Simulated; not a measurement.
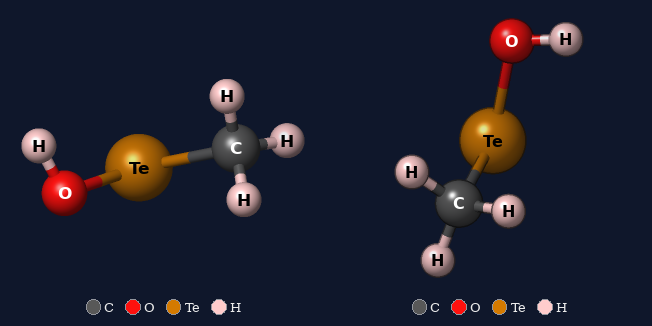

Two views of one molecule.

The geometry was computed by an optimisation with PBE0-D4/def2-TZVP. No frequency run is at hand to confirm it as a minimum.

> Count the atoms of each element.

CH4OTe, 7 atoms: 1 carbon, 4 hydrogen, 1 oxygen and 1 tellurium.

> How many atoms are distinct by symmetry?

7: 1 C, 1 O, 1 Te, 1 H, 1 H, 1 H, 1 H.

> Give the symmetry (Schoenflies symbol).

C1.

> Count the bonded pairs by element.

3 C–H, 1 O–Te, 1 C–Te, 1 O–H. Sticks follow a distance rule.

The PBE0-D4/def2-TZVP run behind this (7 atoms in its input) took 30 s (wall time) on 2 threads of Arm Neoverse V1. The host was shared with other jobs. The program was a development build.
